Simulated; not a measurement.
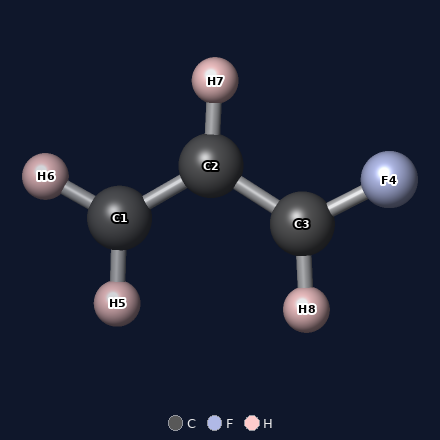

The system is C₃H₄F, SMILES [CH2+]C=CF, charge +1; the picture shows the reference structure. Coordinates scanned: (1) dihedral C1–C2–C3–F4; (2) dihedral H5–C1–C2–C3. Nothing is relaxed (all other coordinates rigid). The grid has 18 × 18 points; 164 points were computed and 160 follow by symmetry. Points are written as (first, second). Energies are in kJ/mol, from the lowest grid point. Energies and slopes of some neighbouring points disagree (a jump in structure or state, or too coarse a mesh). Method: RKS r2SCAN-D4/def2-SVP.

Its coordinates:

```xyz
8

C    -0.7544    0.9482   -0.1776
C     0.3473    0.2828    0.2951
C     0.4782   -1.0702   -0.0267
F     1.4759   -1.7385    0.3821
H    -1.5150    0.4468   -0.7892
H    -0.9099    2.0105    0.0432
H     1.1184    0.7648    0.9073
H    -0.2404   -1.6444   -0.6343
```

Range: dihedral C1–C2–C3–F4 from −180 to 160°; dihedral H5–C1–C2–C3 from −180 to 160°.

What will the energy surface look like?

Answer. The lowest grid point is at (−180°, 0°). Some other grid points that lie below all their computed neighbours, which need not make them true minima: (−180°, −180°) (0.07 kJ/mol higher); (0°, 0°) (7 kJ/mol higher); (0°, −180°) (7 kJ/mol higher). The highest grid point, (−100°, 80°), lies 430 kJ/mol above the lowest.

| dihedral H5–C1–C2–C3 ↓, dihedral C1–C2–C3–F4 → | −180 | −140 | −100 | −60 | −20 | 20 | 60 | 100 | 140 |
| --- | --- | --- | --- | --- | --- | --- | --- | --- | --- |
| 160 | 14 | 44 | 122 | 99 | 31 | 27 | 85 | 135 | 63 |
| 120 | 120 | 143 | 250 | 242 | 136 | 126 | 200 | 297 | 193 |
| 80 | 197 | 279 | 430 | 295 | 201 | 211 | 345 | 354 | 228 |
| 40 | 55 | 116 | 197 | 127 | 65 | 73 | 156 | 170 | 79 |
| 0 | 0 | 38 | 110 | 75 | 15 | 15 | 75 | 110 | 38 |
| −40 | 55 | 79 | 170 | 156 | 73 | 65 | 127 | 197 | 116 |
| −80 | 197 | 228 | 354 | 345 | 211 | 201 | 295 | 430 | 279 |
| −120 | 120 | 193 | 297 | 200 | 126 | 136 | 242 | 250 | 143 |
| −160 | 14 | 63 | 135 | 85 | 27 | 31 | 99 | 122 | 44 |

The table holds every second grid line.

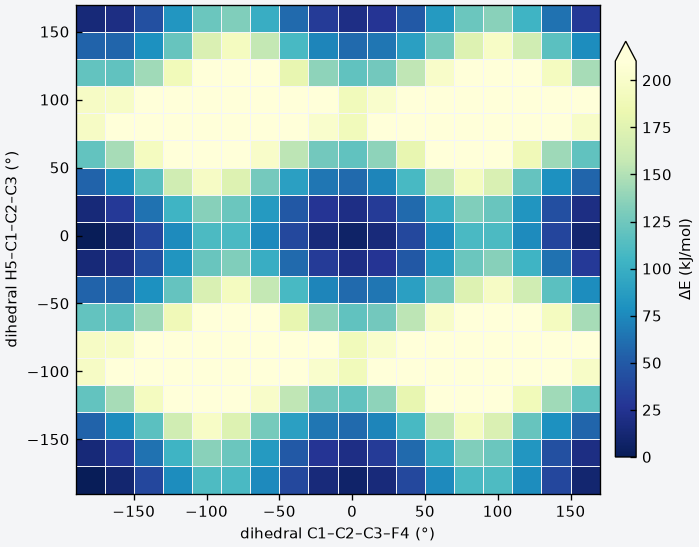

Drawn: one coloured cell a grid point, one colour for all values above the top of the scale.

Time for the 164 points that were run: 10 min on 1 thread of Arm Neoverse V1, with other jobs on the host.
